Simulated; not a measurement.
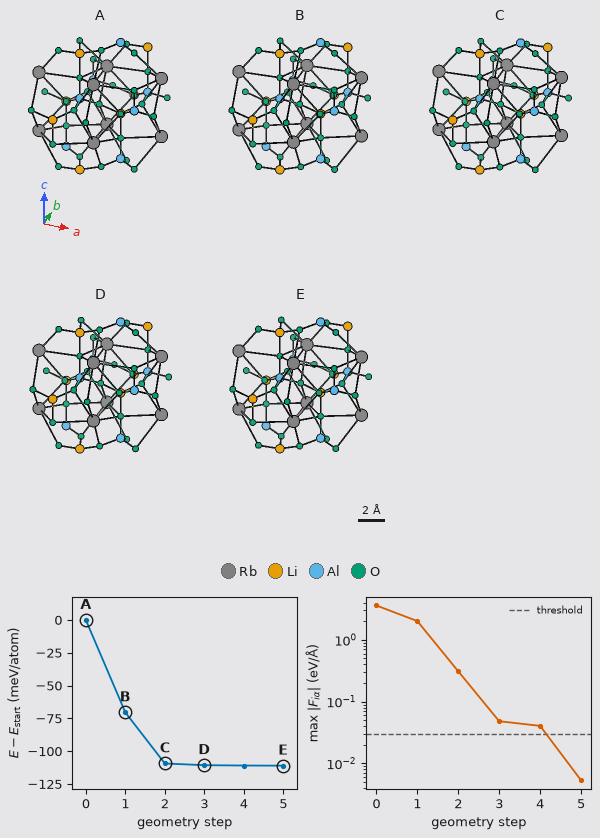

Frames of a relaxation of solid RbLiAlO4 (a generated structure, set up in P6_3), marked on the history of the run. The picture is a ball-and-stick view of the atoms within 5.8 Å of the atom that moves most (axes of the cell of the calculation), seen slightly off an axis.

The start is a swapped structure.

Computed with an electronic-structure code, DFT, PAW plane waves, PBE. (plane-wave cutoff 420 eV; k-point mesh 6 × 6 × 3; occupations fermi dirac; smearing width 0.1 eV; no spin polarisation; atoms relaxed in a fixed cell; force threshold 0.03 eV/Å; at most 60 steps)

Question: What happens along the run?

Answer: The largest moves, 0.14 Å, are those of O atoms. Largest moves by element: O 0.14 Å, Al 0.04 Å, Rb 0.03 Å, Li 0.01 Å. The lattice vectors keep their values. Some distances before and after: Al–O 1.629 → 1.748 Å, Al–O 1.648 → 1.757 Å, O–Rb 3.078 → 2.974 Å, Li–O 1.965 → 1.892 Å. Bond angles that change, for instance: Li–O–Al 139.0° → 133.9°, Rb–O–Li 110.2° → 114.4°, Rb–O–Li 88.8° → 92.6°. The space group stays P6_3 (No. 173). After 5 geometry steps the energy has fallen by 111 meV per atom. The largest force component goes from 3.6 to 0.0054 eV/Å. The run took 34 s on 2 threads of Intel(R) Xeon(R) 6975P-C (Granite Rapids), with other jobs on the host, peak memory 0.64 GiB. From step 0 to 1: Rb atoms move most (0.05 Å), energy −70.4 meV per atom. From step 1 to 2: O atoms move most (0.07 Å), energy −38.9 meV per atom. From step 2 to 3: O atoms move most (0.02 Å), energy −1.3 meV per atom. From step 3 to 5: Rb atoms move most (0.05 Å), energy −0.4 meV per atom.
